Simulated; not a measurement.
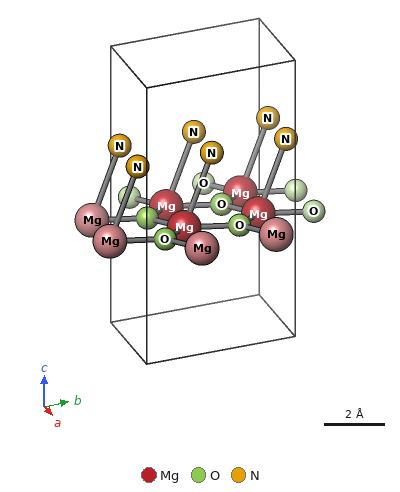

Fig. 1: The input geometry (ball-and-stick view of the 2 × 2 repeat of the cell, with the vacuum cut short, seen slightly off an axis; neighbours outside the cell are drawn fainter). An atom can appear more than once, as a periodic image.

## Geometry relaxation, with input and output: MgNO (part 1 of 2)

The run: geometry relaxation of MgNO (slab, 3 atoms in the cell). Method and program: DFT PBE+D3(BJ), scalar-relativistic, plane waves, PAW, PAW set soft_1, spin-polarised.

The input holds or restrains some coordinates. Forces given for the steps count only the free coordinates. Figures and captions count atoms from 1; the log counts them from 0 in places.

Input:
```yaml
crystal:
  lattice:
    - [3.2945171172, 0.0, 0.0]
    - [-1.6472585586, 2.8531355167, 0.0]
    - [0.0, 0.0, 15.5]
  atoms:
    - { symbol: Mg, position: [0.3333333333, 0.6666666667, 0.2580645161] }
    - { symbol: O, position: [0.6666666667, 0.3333333333, 0.2580645161] }
    - { symbol: "N", position: [0.5, 1.0, 0.4219450485], spin: 3.0 }
basis:
  ecutwfc: 420
kpoints:
  mp_grid: { grid: [9, 9, 1] }
hamiltonian:
  xc: pbe
  pseudopotentials: { kind: paw, paw: { folder: soft_1 } }
  dispersion: d3bj
scf:
  occupations: { method: gaussian, width: 0.05 }
output:
  forces: true
  eigenvalues: true
  populations: true
  write_density: true
  write_potential: true
  elf: true
  volumetric_format: npy
magnetization:
  spin_polarized: true
relax:
  adjacent_minimum: "off"
  f_tol: 0.025
  max_steps: 16
  constraints: [{ sites: [0, 1] }, { sites: [2], fix: xy }]
efield:
  axis: 3
  dipole_correction: true
  ramp_width: 0.04
```

Machine: 1 thread of AMD EPYC (Zen 5), 32 GiB of memory available, shared host.

Launch command:
```bash
dft run input.yaml --threads 1 --pin off --max-ram 3072MiB --backend cpu --events-out ev --progress --plain --runs-dir out
```

What the program printed:
```
Engine: dft, x86_64-unknown-linux-gnu
Pseudopotentials: kind: paw
Pseudopotential: Mg, paw, valence charge 10, recommended cutoff 420 eV (normal), [file]
Pseudopotential: O, paw, valence charge 6, recommended cutoff 420 eV (normal), [file]
Pseudopotential: N, paw, valence charge 5, recommended cutoff 420 eV (normal), [file]
Functional definition: PBE
  parameter kappa = 0.804
  parameter beta = 0.06672455060314922
  exchange = pbe_x(kappa = kappa, mu = beta*pi^2/3)
  correlation = pbe_c(beta = beta)
Crystal: 3 atoms, lattice volume = 145.695 Å³
Basis set: ecut = 420 eV, 2907 PW (Γ), exchange–correlation on 48×48×216 points (8 copies of the dense FFT grid, shifted against one another)
Bands: 16, of which v1, the nominal top of the filled ones, is band 11 counted from 1 (10 counted from 0)
Symmetry: 2 space group operations
k-points: 25 of 81 (time reversal used)
Non-local potential: Mg, projectors of the file, l = 0: 3, l = 1: 2, l = 2: 1
Non-local potential: O, projectors of the file, l = 0: 2, l = 1: 2, l = 2: 1
Non-local potential: N, projectors of the file, l = 0: 2, l = 1: 2, l = 2: 1
PAW form: soft (Blöchl's): semilocal exchange-correlation on the pseudo side does not see the compensation charge
PAW one-centre angular grid: Mg, 110 points (default); XC on 64 Gauss nodes
PAW one-centre angular grid: O, 110 points (default); XC on 64 Gauss nodes
PAW one-centre angular grid: N, 110 points (default); XC on 64 Gauss nodes
Initial density: superposition of atomic densities (neutral atoms: chi_scale 0, normalization atom)
Starting moments: Σ|m| = 3 μB on 1 of 3 sites
Initial wavefunctions: pseudopotential atomic-orbital guess
Functional: x = pbe(κ = 0.804, μ = 0.2195149727645171), c = pbe(β = 0.06672455060314922)
SCF iter   1: F=—  HF=-2875.463790 eV  |F-HF|=—  |Δ(HF+E_count)|=         —  Δρ=4.06e-2 (↑4.06e-2 ↓3.90e-2)  dr2=1.13e1  dr2_m=1.47e-2  M=3.000 μB ∫|m|=3.002 μB  β_m=0.30  ethr=3.10e-3  p=-0.000 e·Å  D=-9.21e-7 V/Å  ΔV_dip=0.00 eV  dr2_dipole=6.81e-3  V_vac-E_F(+/−)=7.30/7.30 eV  ⟨swp⟩=6.5  Hψ=4794  notcnv=0
efield: sawtooth ramp at fractional position 0.8200 (placed from the atoms, in the widest stretch of the axis that holds none; the zero of the levels goes with the place), width 0.0400; the density the first Hamiltonian is built on has a dipole p = -0.000 e·Å; the dipole correction subtracts the counter field D = -9.21e-7 V/Å, which shifts the + side's vacuum level by +0.00 eV against the − side's; the planar-averaged density in the ramp window peaks in size at 5.6e-6 e/Å³
preconditioner: auto → none  [insulator: Δε(μ)=2.216 eV  Ē_g=11.822 eV  σ=0.050 eV  W_gap=1.00  n_scr=8 (ndim 8)  ℏωp=10.2 eV  f_vac=0.601  D(μ)=0.00/eV (n_scr^D=0)  ε∞_Penn≈1.7]
SCF iter   2: F=—  HF=-2872.355705 eV  |F-HF|=—  |Δ(HF+E_count)|=    3.11e0  Δρ=1.34e-2 (↑1.04e-2 ↓1.34e-2)  dr2=5.04e-1  dr2_m=2.79e-2  M=3.000 μB ∫|m|=3.007 μB  β_m=0.30  ethr=3.10e-3  p=0.031 e·Å  D=3.90e-2 V/Å  ΔV_dip=-0.60 eV  dr2_dipole=3.26e-2  V_vac-E_F(+/−)=6.07/6.68 eV  ⟨swp⟩=3.3  Hψ=2041  notcnv=0  defer=70  κ⁻¹=1.0e0(r=1)
SCF iter   3: F=—  HF=-2872.290661 eV  |F-HF|=—  |Δ(HF+E_count)|=   6.50e-2  Δρ=8.23e-3 (↑6.75e-3 ↓8.23e-3)  dr2=2.03e-1  dr2_m=9.67e-3  M=3.000 μB ∫|m|=3.009 μB  β_m=1.00  ethr=2.40e-3  p=-0.038 e·Å  D=-4.68e-2 V/Å  ΔV_dip=0.72 eV  dr2_dipole=1.57e-4  V_vac-E_F(+/−)=6.25/5.52 eV  ⟨swp⟩=2.2  Hψ=1410  notcnv=0  defer=71  κ⁻¹=1.4e-2(r=2)
SCF iter   4: F=—  HF=-2872.280673 eV  |F-HF|=—  |Δ(HF+E_count)|=   9.99e-3  Δρ=4.93e-3 (↑3.39e-3 ↓4.93e-3)  dr2=4.99e-2  dr2_m=2.26e-3  M=3.000 μB ∫|m|=3.016 μB  β_m=0.30  ethr=9.68e-4  p=-0.048 e·Å  D=-5.99e-2 V/Å  ΔV_dip=0.93 eV  dr2_dipole=4.09e-3  V_vac-E_F(+/−)=6.01/5.08 eV  ⟨swp⟩=2.2  Hψ=1320  notcnv=0  defer=72  κ⁻¹=6.2e-3(r=3)
SCF iter   5: F=—  HF=-2872.282381 eV  |F-HF|=—  |Δ(HF+E_count)|=   1.71e-3  Δρ=1.51e-3 (↑1.51e-3 ↓7.04e-4)  dr2=6.91e-3  dr2_m=5.67e-4  M=3.000 μB ∫|m|=3.017 μB  β_m=1.00  ethr=2.38e-4  p=-0.083 e·Å  D=-1.03e-1 V/Å  ΔV_dip=1.59 eV  dr2_dipole=5.03e-4  V_vac-E_F(+/−)=6.16/4.57 eV  ⟨swp⟩=3.0  Hψ=1405  notcnv=0  defer=72  κ⁻¹=1.2e-4(r=4)
SCF iter   6: F=—  HF=-2872.285467 eV  |F-HF|=—  |Δ(HF+E_count)|=   3.09e-3  Δρ=1.20e-3 (↑2.50e-4 ↓1.20e-3)  dr2=4.85e-3  dr2_m=5.02e-4  M=3.000 μB ∫|m|=3.020 μB  β_m=0.30  ethr=3.29e-5  p=-0.075 e·Å  D=-9.36e-2 V/Å  ΔV_dip=1.45 eV  dr2_dipole=7.27e-4  V_vac-E_F(+/−)=6.10/4.65 eV  ⟨swp⟩=2.2  Hψ=1312  notcnv=0  defer=72  κ⁻¹=2.1e-5(r=5)
SCF iter   7: F=—  HF=-2872.285118 eV  |F-HF|=—  |Δ(HF+E_count)|=   3.49e-4  Δρ=3.50e-4 (↑2.50e-4 ↓3.50e-4)  dr2=1.32e-4  dr2_m=9.91e-5  M=3.000 μB ∫|m|=3.020 μB  β_m=1.00  ethr=2.31e-5  p=-0.081 e·Å  D=-1.01e-1 V/Å  ΔV_dip=1.56 eV  dr2_dipole=8.81e-6  V_vac-E_F(+/−)=6.17/4.61 eV  ⟨swp⟩=1.5  Hψ=847  notcnv=0  defer=72  κ⁻¹=2.3e-6(r=6)
SCF iter   8: F=—  HF=-2872.285272 eV  |F-HF|=—  |Δ(HF+E_count)|=   1.54e-4  Δρ=8.84e-5 (↑7.99e-5 ↓8.84e-5)  dr2=2.61e-5  dr2_m=5.10e-6  M=3.000 μB ∫|m|=3.021 μB  β_m=1.00  ethr=6.28e-7  p=-0.082 e·Å  D=-1.01e-1 V/Å  ΔV_dip=1.57 eV  dr2_dipole=3.35e-6  V_vac-E_F(+/−)=6.18/4.61 eV  ⟨swp⟩=2.1  Hψ=1150  notcnv=0  defer=72  κ⁻¹=1.2e-7(r=7)
SCF iter   9: F=—  HF=-2872.285386 eV  |F-HF|=—  |Δ(HF+E_count)|=   1.14e-4  Δρ=2.98e-5 (↑2.64e-5 ↓2.98e-5)  dr2=1.20e-6  dr2_m=6.83e-7  M=3.000 μB ∫|m|=3.022 μB  β_m=1.20  ethr=7.44e-8  p=-0.082 e·Å  D=-1.02e-1 V/Å  ΔV_dip=1.58 eV  dr2_dipole=2.55e-10  V_vac-E_F(+/−)=6.19/4.61 eV  ⟨swp⟩=15.3  Hψ=7943  notcnv=0
Mixer restart at iter 9: flushing history
spin-set hold released at iteration 9 (settled: charge residual and site-moment steps within their bounds): the magnetisation degrees of freedom join the quasi-Newton model from the next iteration; the mixer history was flushed
SCF iter  10: F=—  HF=-2872.285454 eV  |F-HF|=—  |Δ(HF+E_count)|=   6.87e-5  Δρ=1.79e-5 (↑1.79e-5 ↓1.50e-5)  dr2=1.97e-7  dr2_m=2.68e-7  M=3.000 μB ∫|m|=3.022 μB  β_m=1.20  ethr=5.71e-9  p=-0.082 e·Å  D=-1.02e-1 V/Å  ΔV_dip=1.58 eV  dr2_dipole=4.74e-9  V_vac-E_F(+/−)=6.19/4.61 eV  ⟨swp⟩=12.0  Hψ=5866  notcnv=0  κ⁻¹=1.0e0(r=1)
density mixer auto → broyden: gapped, with few screened modes (density of states about μ 0.28 of a free-electron gas's, 8 screened modes)
SCF iter  11: F=—  HF=-2872.285496 eV  |F-HF|=—  |Δ(HF+E_count)|=   4.21e-5  Δρ=1.61e-5 (↑1.16e-5 ↓1.61e-5)  dr2=4.77e-7  dr2_m=1.73e-7  M=3.000 μB ∫|m|=3.022 μB  β_m=1.20  ethr=9.37e-10  p=-0.082 e·Å  D=-1.02e-1 V/Å  ΔV_dip=1.58 eV  dr2_dipole=7.87e-8  V_vac-E_F(+/−)=6.19/4.61 eV  ⟨swp⟩=11.4  Hψ=5656  notcnv=0  κ⁻¹=2.4e-1(r=2)
SCF iter  12: F=—  HF=-2872.285499 eV  |F-HF|=—  |Δ(HF+E_count)|=   2.66e-6  Δρ=1.52e-5 (↑1.13e-5 ↓1.52e-5)  dr2=4.25e-7  dr2_m=1.55e-7  M=3.000 μB ∫|m|=3.022 μB  β_m=1.20  ethr=9.37e-10  p=-0.082 e·Å  D=-1.02e-1 V/Å  ΔV_dip=1.58 eV  dr2_dipole=6.90e-8  V_vac-E_F(+/−)=6.19/4.61 eV  ⟨swp⟩=8.0  Hψ=4362  notcnv=0  κ⁻¹=1.0e-3(r=3)
SCF iter  13: F=-2872.285542 eV  HF=-2872.285537 eV  |F-HF|=5.16e-6  |Δ(HF+E_count)|=   3.75e-5  Δρ=5.01e-6 (↑5.01e-6 ↓4.84e-6)  dr2=3.69e-8  dr2_m=1.91e-8  M=3.000 μB ∫|m|=3.022 μB  ethr=9.37e-10  p=-0.082 e·Å  D=-1.02e-1 V/Å  ΔV_dip=1.58 eV  dr2_dipole=1.12e-9  V_vac-E_F(+/−)=6.19/4.61 eV  ⟨swp⟩=12.5  Hψ=6017  notcnv=0
SCF 1 converged in 13 iterations: F = -2872.285542 eV  dr2 = 3.69e-8
  Residual-converged pass: ⟨swp⟩=1.0  Hψ=1002  notcnv=0  max |occ|·‖R‖ = 7.0e-9 eV (tolerance 1.0e-8 eV)  dr2=3.69e-8  dr2_m=1.91e-8  dr2_onsite=1.48e-5  max |Δocc| = 6.3e-93
  greatest PAW one-centre occupation: 1.000 electrons in one spin orbital (limit 2), on the Mg atom at site 0 (counted from 0), in its partial waves of l = 1
relax step   1: F+E_penalty+E_count = -2872.28554171 eV  Δ(F+E_penalty+E_count) = +0.000e0 eV  max|allowed force component| = 3.088e-2 eV/Å  Δτ_max = 0.0000 Å  (13 SCF iters, dr2 threshold 1.56e-5 eV, accepted)
Initial density: handed on by an earlier stage of this run
Starting moments: Σ|m| = 3 μB on 1 of 3 sites; this step starts from the density that it was given
Initial wavefunctions: those handed on with the density
iter 1 solved again at ethr=9.06e-7 eV; its pass at ethr=3.10e-3 eV (dr2=1.90e-4 eV) is discarded
SCF iter   1: F=—  HF=-2872.285866 eV  |F-HF|=—  |Δ(HF+E_count)|=         —  Δρ=3.51e-4 (↑3.17e-4 ↓3.51e-4)  dr2=1.96e-4  dr2_m=1.11e-4  M=3.000 μB ∫|m|=3.022 μB  β_m=1.20  ethr=9.06e-7  p=-0.082 e·Å  D=-1.02e-1 V/Å  ΔV_dip=1.58 eV  dr2_dipole=2.21e-5  V_vac-E_F(+/−)=6.19/4.60 eV  ⟨swp⟩=1.3  Hψ=2910  notcnv=0  defer=60
efield: sawtooth ramp at fractional position 0.8200 (handed on by an earlier solve), width 0.0400; the density the first Hamiltonian is built on has a dipole p = -0.082 e·Å; the dipole correction subtracts the counter field D = -1.02e-1 V/Å, which shifts the + side's vacuum level by +1.58 eV against the − side's; the planar-averaged density in the ramp window peaks in size at 6.2e-6 e/Å³
preconditioner: auto → none  [insulator: Δε(μ)=1.345 eV  Ē_g=11.472 eV  σ=0.050 eV  W_gap=1.00  n_scr=8 (ndim 8)  ℏωp=11.1 eV  f_vac=0.634  D(μ)=0.00/eV (n_scr^D=0)  ε∞_Penn≈1.9]
SCF iter   2: F=—  HF=-2872.285982 eV  |F-HF|=—  |Δ(HF+E_count)|=   1.16e-4  Δρ=1.54e-4 (↑1.00e-4 ↓1.54e-4)  dr2=4.56e-5  dr2_m=5.87e-6  M=3.000 μB ∫|m|=3.022 μB  β_m=1.20  ethr=9.06e-7  p=-0.084 e·Å  D=-1.04e-1 V/Å  ΔV_dip=1.62 eV  dr2_dipole=3.05e-6  V_vac-E_F(+/−)=6.20/4.59 eV  ⟨swp⟩=2.1  Hψ=1047  notcnv=0  defer=60  κ⁻¹=1.0e0(r=1)
density mixer auto → broyden: gapped, with few screened modes (density of states about μ 0.28 of a free-electron gas's, 8 screened modes)
SCF iter   3: F=—  HF=-2872.285990 eV  |F-HF|=—  |Δ(HF+E_count)|=   8.19e-6  Δρ=7.07e-5 (↑6.73e-5 ↓7.07e-5)  dr2=1.12e-5  dr2_m=1.27e-7  M=3.000 μB ∫|m|=3.022 μB  β_m=1.20  ethr=2.17e-7  p=-0.084 e·Å  D=-1.04e-1 V/Å  ΔV_dip=1.61 eV  dr2_dipole=2.09e-9  V_vac-E_F(+/−)=6.20/4.59 eV  ⟨swp⟩=2.4  Hψ=947  notcnv=0  defer=60  κ⁻¹=2.1e-2(r=2)
SCF iter   4: F=—  HF=-2872.285995 eV  |F-HF|=—  |Δ(HF+E_count)|=   4.52e-6  Δρ=3.39e-5 (↑3.39e-5 ↓2.90e-5)  dr2=1.66e-6  dr2_m=4.42e-8  M=3.000 μB ∫|m|=3.022 μB  β_m=1.20  ethr=5.32e-8  p=-0.084 e·Å  D=-1.04e-1 V/Å  ΔV_dip=1.61 eV  dr2_dipole=6.43e-8  V_vac-E_F(+/−)=6.20/4.59 eV  ⟨swp⟩=2.0  Hψ=869  notcnv=0  defer=60  κ⁻¹=4.4e-3(r=3)
SCF iter   5: F=—  HF=-2872.285997 eV  |F-HF|=—  |Δ(HF+E_count)|=   1.89e-6  Δρ=1.59e-5 (↑1.59e-5 ↓1.55e-5)  dr2=4.05e-7  dr2_m=3.74e-9  M=3.000 μB ∫|m|=3.022 μB  β_m=1.20  ethr=7.93e-9  p=-0.084 e·Å  D=-1.04e-1 V/Å  ΔV_dip=1.61 eV  dr2_dipole=6.13e-10  V_vac-E_F(+/−)=6.20/4.59 eV  ⟨swp⟩=2.2  Hψ=918  notcnv=0  defer=60  κ⁻¹=6.0e-4(r=4)
iter 6 did not close the SCF: its close was put off until two iterations running show no level that it waits for move by more than its bar (scf_convergence_deferred on its scf_iter line)
SCF iter   6: F=-2872.285998 eV  HF=-2872.285997 eV  |F-HF|=1.28e-7  |Δ(HF+E_count)|=   5.99e-7  Δρ=7.11e-6 (↑6.08e-6 ↓7.11e-6)  dr2=9.15e-8  dr2_m=3.02e-9  M=3.000 μB ∫|m|=3.022 μB  β_m=1.20  ethr=4.76e-10  p=-0.084 e·Å  D=-1.04e-1 V/Å  ΔV_dip=1.61 eV  dr2_dipole=9.68e-9  V_vac-E_F(+/−)=6.20/4.59 eV  ⟨swp⟩=11.7  Hψ=5513  notcnv=0  κ⁻¹=2.7e-4(r=5)
iter 7 did not close the SCF: its close was put off until two iterations running show no level that it waits for move by more than its bar (scf_convergence_deferred on its scf_iter line)
SCF iter   7: F=-2872.285998 eV  HF=-2872.285998 eV  |F-HF|=2.09e-8  |Δ(HF+E_count)|=   1.48e-7  Δρ=1.75e-6 (↑1.75e-6 ↓1.49e-6)  dr2=7.19e-9  dr2_m=2.21e-10  M=3.000 μB ∫|m|=3.022 μB  β_m=1.20  ethr=4.36e-10  p=-0.084 e·Å  D=-1.04e-1 V/Å  ΔV_dip=1.61 eV  dr2_dipole=1.26e-10  V_vac-E_F(+/−)=6.20/4.59 eV  ⟨swp⟩=7.4  Hψ=4991  notcnv=0  κ⁻¹=2.6e-5(r=6)
SCF iter   8: F=-2872.285998 eV  HF=-2872.285998 eV  |F-HF|=3.50e-9  |Δ(HF+E_count)|=   2.03e-8  Δρ=6.40e-7 (↑4.12e-7 ↓6.40e-7)  dr2=7.53e-10  dr2_m=6.66e-11  M=3.000 μB ∫|m|=3.022 μB  ethr=3.43e-11  p=-0.084 e·Å  D=-1.04e-1 V/Å  ΔV_dip=1.61 eV  dr2_dipole=1.23e-12  V_vac-E_F(+/−)=6.20/4.59 eV  ⟨swp⟩=5.5  Hψ=4173  notcnv=0
SCF 2 converged in 8 iterations: F = -2872.285998 eV  dr2 = 7.53e-10
relax step   2: F+E_penalty+E_count = -2872.28599758 eV  Δ(F+E_penalty+E_count) = -4.559e-4 eV  max|allowed force component| = 1.884e-2 eV/Å  Δτ_max = 0.0182 Å  (8 SCF iters, accepted)
```
